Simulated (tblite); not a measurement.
# IPEA1-xTB run of C3H6B− (SMILES [BH3-]C1=CC1)

Aim: the energy change on altering one bond length of C3H6B− at IPEA1-xTB, from 2 runs. Input form: a Python script.

The results are computed with tblite 0.8.0.

**1. The structure to begin with**

C3H6B−: 10 atoms, total charge -1, spin state singlet. SMILES: `[BH3-]C1=CC1`. The shape is that of a GFN2-xTB optimisation.

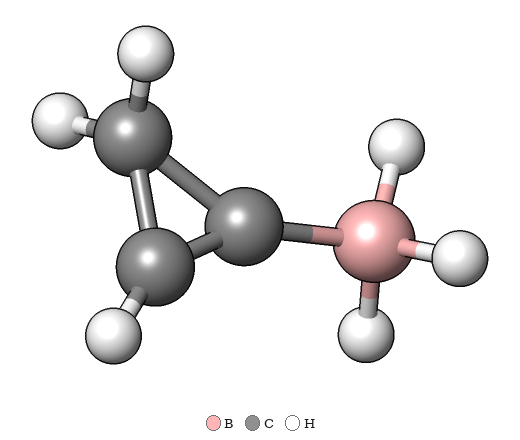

Viewed from a chosen angle; boron pink, carbon grey, hydrogen white.

**2. Energy and forces at IPEA1-xTB**

Contents of start.xyz:

```xyz
10
start geometry
B     -0.996420     0.886700    -0.824160
C     -0.064620    -0.147040    -0.054800
C      0.330980    -1.353900     0.258800
C      1.102410    -0.276500     0.923100
H     -0.865830     0.707800    -2.028910
H     -0.706390     2.039040    -0.542830
H     -2.160720     0.664330    -0.515100
H      0.280690    -2.420250     0.196750
H      0.957400    -0.060240     1.988010
H      2.122500    -0.039940     0.599140
```

Contents of script.py:

```python
import json
import numpy as np
from tblite.interface import Calculator
from tblite.interface import symbols_to_numbers

symbols = list(map(str, np.loadtxt("start.xyz", skiprows=2, usecols=0, dtype=str, ndmin=1)))
numbers = np.array(symbols_to_numbers(symbols))
positions = np.loadtxt("start.xyz", skiprows=2, usecols=(1, 2, 3), ndmin=2) / 0.529177210903

tb = Calculator("IPEA1-xTB", numbers, positions, charge=-1, uhf=0)
tb.set("accuracy", 0.1)
tb.add("spin-polarization", 1.0)
result = tb.singlepoint()

print(f"E(total): {result.get('energy') * 2625.4996:.8f} kJ/mol")
eps = np.atleast_2d(result.get("orbital-energies")) * 27.211386
occ = np.atleast_2d(result.get("orbital-occupations"))
filled = occ.sum(axis=0) if eps.shape[0] == 1 else occ[0]
homo = np.nonzero(filled > 0.5)[0].max()
print("  MO   occupation   energy/eV")
for i in range(max(0, homo - 4), min(eps.shape[1], homo + 5)):
    print(f"{i + 1:4d} {filled[i]:10.4f} {eps[0, i]:12.4f}")
mu = result.get("dipole") * 2.541746
print(f"|mu|: {np.linalg.norm(mu):.4f} D, components " + " ".join(f"{c:.4f}" for c in mu))
q = result.get("charges")
g = result.get("gradient")
print("atom     charge      dE/dx        dE/dy        dE/dz   (Eh/bohr)")
for i, s in enumerate(symbols):
    print(f"{s:<2}{i + 1:<3} {q[i]:9.4f} {g[i, 0]:12.7f} {g[i, 1]:12.7f} {g[i, 2]:12.7f}")
print(f"gradient norm {np.linalg.norm(g):.6f} Eh/bohr")
out = {k: np.asarray(result.get(k)).tolist() for k in ("energy", "gradient", "charges", "dipole", "orbital-energies", "orbital-occupations")}
out.update(symbols=symbols, positions=(positions * 0.529177210903).tolist())
json.dump(out, open("results.json", "w"))
```

Launch:

```
$ python script.py
```

Log:

```text
------------------------------------------------------------
  cycle        total energy    energy error   density error
------------------------------------------------------------
      1     -12.37706833629  -1.2629181E+01   4.2187798E-01
      2     -12.38732315552  -1.0254819E-02   2.5577668E-01
      3     -12.38470421742   2.6189381E-03   2.1043431E-02
      4     -12.38568499434  -9.8077692E-04   1.5494060E-02
      5     -12.38809857409  -2.4135798E-03   4.8493869E-03
      6     -12.38828343453  -1.8486044E-04   1.3111248E-03
      7     -12.38829360784  -1.0173305E-05   3.7329497E-04
      8     -12.38829416992  -5.6208656E-07   7.9757694E-05
      9     -12.38829417219  -2.2618050E-09   1.0189386E-05
     10     -12.38829417245  -2.6616043E-10   2.3655315E-06
     11     -12.38829417247  -1.8072654E-11   3.4157554E-08
------------------------------------------------------------

 total:                                   0.012 sec
E(total): -32525.46139450 kJ/mol
  MO   occupation   energy/eV
   7     1.0000      -9.4753
   8     1.0000      -8.9928
   9     1.0000      -8.1739
  10     1.0000      -7.3630
  11     1.0000      -6.7267
  12     0.0000      -1.7897
  13     0.0000      -0.7251
  14     0.0000       0.4061
  15     0.0000       2.6799
|mu|: 5.6649 D, components 3.4733 -3.4427 2.8592
atom     charge      dE/dx        dE/dy        dE/dz   (Eh/bohr)
B 1     -0.3291    0.0081337   -0.0055770    0.0065236
C 2     -0.0300   -0.0002628   -0.0057980   -0.0001169
C 3     -0.0829   -0.0012333    0.0162704   -0.0007417
C 4     -0.0755   -0.0058092   -0.0075650   -0.0050629
H 5     -0.1333    0.0016556   -0.0024538   -0.0086753
H 6     -0.1382    0.0019045    0.0080982    0.0019089
H 7     -0.1336   -0.0081525   -0.0028577    0.0030047
H 8      0.0003    0.0009315   -0.0019655    0.0006315
H 9     -0.0389   -0.0001950    0.0009652    0.0033036
H 10    -0.0388    0.0030274    0.0008831   -0.0007754
gradient norm 0.028723 Eh/bohr
```

Run time: 0.27 s. Hardware: 1 thread of Intel Xeon at 2.70GHz, shared host.

**3. The distorted shape, same level**

Contents of xtb_job.py:

```python
import json
import numpy as np
from tblite.interface import Calculator
from tblite.interface import symbols_to_numbers

geometry = """
B     -1.228437    -0.035145    -1.049217
C     -0.296637    -1.068885    -0.279857
C      0.098963    -2.275745     0.033743
C      0.870393    -1.198345     0.698043
H     -1.097847    -0.214045    -2.253967
H     -0.706390     2.039040    -0.542830
H     -2.392737    -0.257515    -0.740157
H      0.048673    -3.342095    -0.028307
H      0.725383    -0.982085     1.762953
H      1.890483    -0.961785     0.374083
"""
lines = [l.split() for l in geometry.strip().splitlines()]
symbols = [l[0] for l in lines]
numbers = np.array(symbols_to_numbers(symbols))
positions = np.array([l[1:4] for l in lines], float) / 0.5291772

xtb = Calculator("IPEA1-xTB", numbers, positions, charge=-1, uhf=0)
xtb.set("verbosity", 0)
xtb.set("accuracy", 0.1)
xtb.add("spin-polarization", 1.0)
res = xtb.singlepoint()

print(f"total energy: {res.get('energy'):.8f} Eh")
eps = np.atleast_2d(res.get("orbital-energies")) * 27.211386
occ = np.atleast_2d(res.get("orbital-occupations"))
filled = occ.sum(axis=0) if eps.shape[0] == 1 else occ[0]
homo = np.nonzero(filled > 0.5)[0].max()
print("  MO   occupation   energy/eV")
for i in range(max(0, homo - 4), min(eps.shape[1], homo + 5)):
    print(f"{i + 1:4d} {filled[i]:10.4f} {eps[0, i]:12.4f}")
mu = res.get("dipole") * 2.541746
print(f"|mu|: {np.linalg.norm(mu):.4f} D, components " + " ".join(f"{c:.4f}" for c in mu))
q = res.get("charges")
g = res.get("gradient")
print("atom     charge      dE/dx        dE/dy        dE/dz   (Eh/bohr)")
for i, s in enumerate(symbols):
    print(f"{s:<2}{i + 1:<3} {q[i]:9.4f} {g[i, 0]:12.7f} {g[i, 1]:12.7f} {g[i, 2]:12.7f}")
print(f"gradient norm {np.linalg.norm(g):.6f} Eh/bohr")
out = {k: np.asarray(res.get(k)).tolist() for k in ("energy", "gradient", "charges", "dipole", "orbital-energies", "orbital-occupations")}
out.update(symbols=symbols, positions=(positions * 0.529177210903).tolist())
json.dump(out, open("results.json", "w"))
```

Launch:

```
$ python xtb_job.py
```

Log:

```text
total energy: -12.23564981 Eh
  MO   occupation   energy/eV
   7     1.0000      -9.5876
   8     1.0000      -9.5146
   9     1.0000      -7.8931
  10     1.0000      -7.1178
  11     1.0000      -6.6985
  12     0.0000      -2.0792
  13     0.0000      -1.8170
  14     0.0000      -1.1473
  15     0.0000       0.5200
|mu|: 5.8415 D, components 4.1261 -2.2753 3.4527
atom     charge      dE/dx        dE/dy        dE/dz   (Eh/bohr)
B 1     -0.2247   -0.0035377   -0.0181638   -0.0038138
C 2     -0.0280    0.0067828   -0.0310133    0.0051837
C 3     -0.0708   -0.0036923    0.0173132   -0.0028425
C 4     -0.0673   -0.0078206   -0.0041546   -0.0066319
H 5     -0.1264   -0.0024064   -0.0176059   -0.0158711
H 6     -0.2967    0.0184178    0.0742864    0.0179121
H 7     -0.1267   -0.0154437   -0.0180944   -0.0003896
H 8      0.0123    0.0020493   -0.0031935    0.0015799
H 9     -0.0359    0.0009108    0.0003369    0.0048738
H 10    -0.0359    0.0047400    0.0002888   -0.0000008
gradient norm 0.095979 Eh/bohr
```

Run time: 0.25 s. Hardware: 1 thread of Intel Xeon at 2.70GHz, shared host.

**4. Outcome**

Level: IPEA1-xTB.

```
                                                         quantity         value
                                        first shape: total energy  -12.38829 Eh
                                         first shape: HOMO energy      -6.73 eV
                                         first shape: LUMO energy      -1.79 eV
                                       first shape: HOMO–LUMO gap       4.94 eV
                            first shape: largest force on an atom    0.840 eV/Å
                                    distorted shape: total energy  -12.23565 Eh
                                     distorted shape: HOMO energy      -6.70 eV
                                     distorted shape: LUMO energy      -2.08 eV
                                   distorted shape: HOMO–LUMO gap       4.62 eV
                        distorted shape: largest force on an atom    4.042 eV/Å
energy change with the B1–H6 bond stretched from 1.221 to 2.198 Å      4.154 eV
```

**Reading.** With the B1–H6 bond stretched from 1.221 to 2.198 Å the energy rises by 4.15 eV (401 kJ/mol). The first shape isn't relaxed at this level, so the change isn't measured from a minimum. The largest force (first shape) is 0.84 eV/Å: the shape isn't a stationary point for this species at this level. Mulliken charges (first shape) run from -0.33 on B1 to +0.00 on H8. Mulliken charges (distorted shape) run from -0.30 on H6 to +0.01 on H8.
